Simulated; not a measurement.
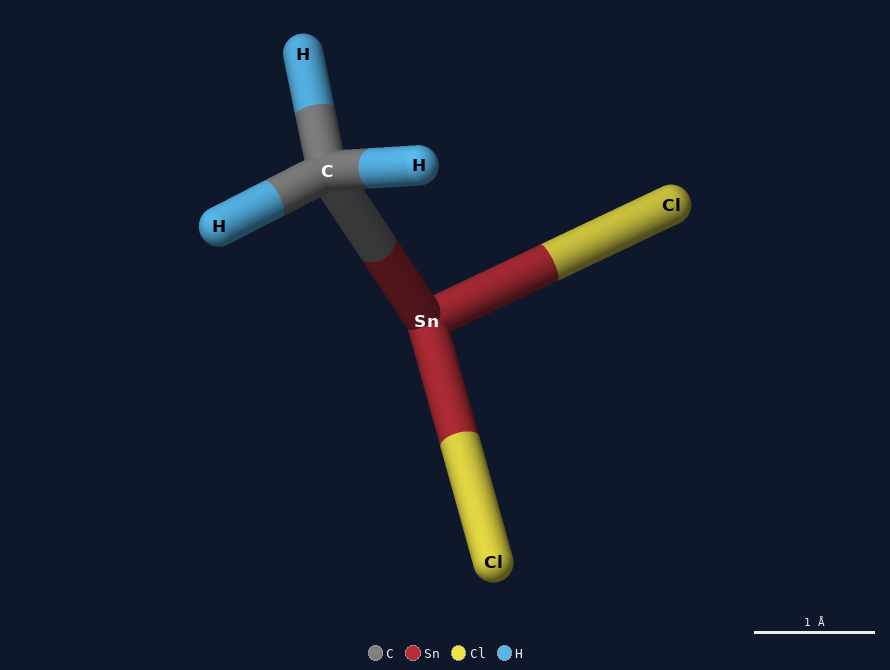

Starting geometry of the run.

Input:

```yaml
crystal:
  periodic: [false, false, false]
  atoms:
    - {symbol: C, position_ang: [-0.269221, 0.980993, -0.162308]}
    - {symbol: Sn, position_ang: [-0.261505, -1.009381, 0.696976]}
    - {symbol: Cl, position_ang: [1.938099, -1.387471, 1.427437]}
    - {symbol: Cl, position_ang: [-0.569875, -2.489006, -1.100344]}
    - {symbol: H, position_ang: [-1.249733, 1.173525, -0.593026]}
    - {symbol: H, position_ang: [-0.028832, 1.700085, 0.618155]}
    - {symbol: H, position_ang: [0.502367, 0.963258, -0.932590]}
basis:
  gaussian: {orbitals: def2-SVP}
magnetization: {spin_polarized: true, initial_magnetization: 1}
hamiltonian: {xc: {name: revPBE}}
md: {timestep: 0.5 fs, n_steps: 20, ensemble: nvt_langevin, temperature: 700, initial_velocities: maxwell_boltzmann, friction: 0.01, seed: 89}
```

It was started with:

```sh
dft run in.yaml --threads 4 --pin off --events-out ev --progress --plain --max-ram 10444MiB
```

Result (its end):

```
mean field -31952.07578555 eV, -1174.2171272240 hartree, gradient 1.2e-5 eV, S^2 0.752194; 1 other end points of the search recorded, 0 dependent functions left out
the calculation of the forces begins
reference -31952.07583002 eV, -1174.2171288583 hartree; 33, 32 occupied and 58, 59 virtual orbitals, 1013 factors
md step    20: t =    10.00 fs  T =   366.0 K  F+E_penalty+E_count = -31952.07578555 eV  E_kin = 0.331135 eV  (31 SCF iters)
Total energy: -31952.07583002 eV, -1174.2171288583 hartree
Atom 0 at    -0.310146     1.035782    -0.107003 Å, force    -1.437283     0.146143     1.632567 eV/Å
Atom 1 at    -0.274356    -1.009521     0.704040 Å, force    -0.383473    -0.027424    -0.392458 eV/Å
Atom 2 at     1.936941    -1.402673     1.428126 Å, force     0.614993    -0.075085     0.290255 eV/Å
Atom 3 at    -0.505045    -2.515978    -1.160238 Å, force    -0.097715    -0.057132    -0.062095 eV/Å
Atom 4 at    -1.324226     1.312755    -0.386254 Å, force    -0.884330    -0.235370    -0.231358 eV/Å
Atom 5 at    -0.101411     1.704440     0.729634 Å, force     0.425921     0.224972     0.586329 eV/Å
Atom 6 at     0.292085     1.302464    -0.918639 Å, force     1.761887     0.023897    -1.823240 eV/Å
Dipole moment:    -0.391752     0.577718     0.193012 e Å
```

Self-consistency was reached.

A run of the calculation behind this (7 atoms in its input) took 30 s (wall time) on 4 threads of Arm Neoverse V2. The host was shared with other jobs. The program was a development build.
